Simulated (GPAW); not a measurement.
# Charge redistribution in AlN

AlN (space group P6₃mc, No. 186), with a = 3.121 Å and c = 5.002 Å. The map shows the electron density less that of free, spherical, neutral atoms set at the same places, in a plane through an Al atom and its nearest N neighbour. It comes from a PBE density from GPAW (a 550 eV cutoff and 7 × 7 × 4 k-points). The geometry is the one relaxed with PBE. Green marks more electrons than in the free atoms, pink fewer; grey discs hide the 0.65 Å about each nucleus in or near the plane.

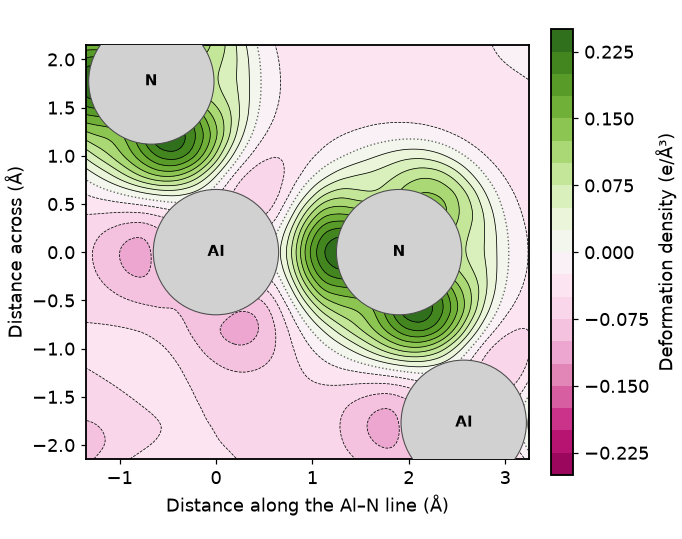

**Does electron density gather or thin out halfway between Al and N?** It gathers: the map stands at 0.175 e/Å³ there.

**What would the map show for atoms that didn't interact?** Zero everywhere, since the free atoms' density is taken off.

**By how much does the density change from one colour step to the next?** By 0.025 e/Å³.

Counted over the region closer to an atom than to any other, the charges are N −0.47 e and Al +0.47 e (positive where electrons were lost). In the whole cell, more than half an ångström from the nuclei, the deformation density runs from −0.123 to 0.279 e/Å³.

Values given without a source come from calculations.

Measured cost: 5.1 s on 4 MPI ranks of AMD EPYC 9R14 (Zen 4), shared host (GPAW, SCF and density, PBE, AlN, 4 atoms, k-mesh 7×7×4, cutoff 550 eV).
